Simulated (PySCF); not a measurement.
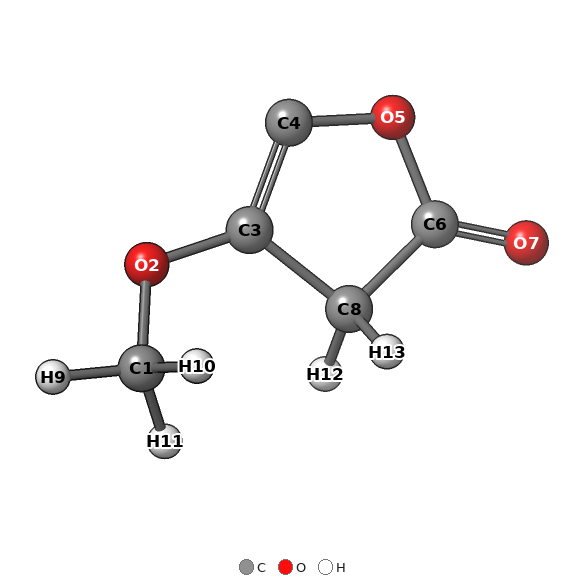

Charge 0, doublet. The geometry was computed by an optimisation with GFN2-xTB. No frequency run is at hand to confirm it as a minimum. Level of theory: UKS B3LYP, pcH-1 on C H O, non-relativistic (PySCF 2.14.0). Fermi-contact and spin-dipolar terms alone, no spin-orbit part.

Which nucleus has the largest dipolar (anisotropic) hyperfine coupling?

Answer. 13C at C4: principal values −70.4, −55.5, 126.0 MHz.

List the isotropic and dipolar parts for the nuclei with the largest dipolar parts, one of each equivalent set.

```tsv
atom	isotope	a_iso (MHz)	dipolar part (MHz)
C4	13C	531.6	−70.4, −55.5, 126.0
C3	13C	23.9	−21.0, −9.4, 30.4
O5	17O	−89.0	−15.6, 6.7, 8.9
C8	13C	12.1	−7.2, −5.2, 12.5
O7	17O	−1.6	−10.9, 5.4, 5.5
O2	17O	−2.8	−9.0, 3.0, 6.0
C6	13C	35.7	−4.3, −3.6, 7.8
H13	1H	−10.9	−3.4, −2.3, 5.7
```

The PySCF run behind this (13 atoms in its input) took 58 s of wall time on one thread of Arm Neoverse V1, with a peak memory of 1 GiB. The host was shared, so the time is rough.
